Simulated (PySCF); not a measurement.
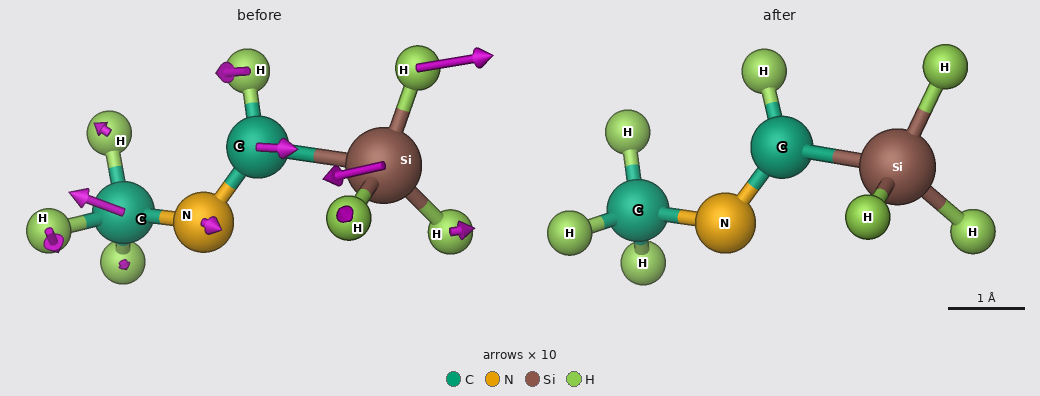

The structure of C2H7NSi before (left) and after (right) a relaxation, at one scale. The purple arrows give the displacements, magnified 10 times.

Style: ball-and-stick. Shown at a tilt.

The start comes from GFN2-xTB. Its atoms were then displaced at random by about 0.03 Å.

Theory: PBE0-D3(BJ)/def2-SVP geometry optimisation, gas phase (PySCF). 

> Summarise the run.

After 6 geometry steps the energy has fallen by 0.819 eV. The largest move after the best rigid fit is that of an H atom, 0.12 Å. Largest moves by element: H 0.12 Å, Si 0.10 Å, C 0.08 Å, N 0.03 Å. Near-neighbour distances that change, for instance: C–Si 2.052 → 1.894 Å, H–Si 1.376 → 1.496 Å, C–H 1.189 → 1.102 Å, C–N 1.352 → 1.434 Å. Among the angles between lasting bonds that change: Si–C–H 113.6° → 120.9°, H–Si–H 115.9° → 108.7°, N–C–H 128.1° → 120.8°. The run took 17 s on 1 thread of Arm Neoverse V1 (shared host).
